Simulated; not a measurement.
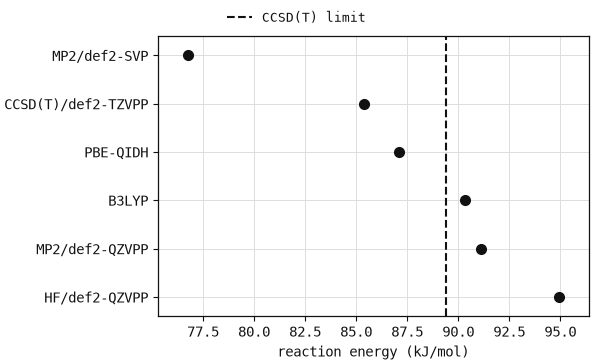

Electronic reaction energy of SnGeH₃F₃ ([F][Sn]([F])([F])[GeH3]) + GeSiH₆O ([SiH3][O][GeH3]) → Ge₂H₆O ([GeH3][O][GeH3]) + SnSiH₃F₃ ([F][Sn]([F])([F])[SiH3]) (SMILES in brackets) at several levels (functionals in def2-TZVPP unless a basis is named), isolated molecules at PBE0-D4 triple-zeta geometries, minima by their frequencies, no zero-point or thermal terms. The line is frozen-core CCSD(T) at the basis limit (MP2 extrapolated from triple and quadruple zeta, plus CCSD(T) less MP2 in a smaller set). PBE-QIDH holds a correlation term that converges slowly with the basis, so part of the distance to the limit is basis error. No dispersion term is added to PBE-QIDH. The distance of MP2/def2-SVP, CCSD(T)/def2-TZVPP and MP2/def2-QZVPP to the limit includes basis error. Core potentials past Kr. The limit lies 4.0 kJ/mol from CCSD(T)/def2-TZVPP, so the line itself is uncertain by a part of that.

What range do the values span, the line included?

From 76.7 kJ/mol (MP2/def2-SVP) to 94.9 kJ/mol (HF/def2-QZVPP).

Give the values.

| level | kJ/mol | less CCSD(T) limit |
| --- | --- | --- |
| MP2/def2-SVP | 76.7 | −12.6 |
| CCSD(T)/def2-TZVPP | 85.4 | −4.0 |
| PBE-QIDH | 87.1 | −2.3 |
| B3LYP | 90.3 | 1.0 |
| MP2/def2-QZVPP | 91.1 | 1.7 |
| HF/def2-QZVPP | 94.9 | 5.5 |
| CCSD(T) limit | 89.4 | 0.0 |

Caveats: no scalar relativity up to krypton; outer-core shells are correlated without core-valence functions, which makes the correlated values less sure; spin-orbit coupling is left out, and with Sn it can shift these values.
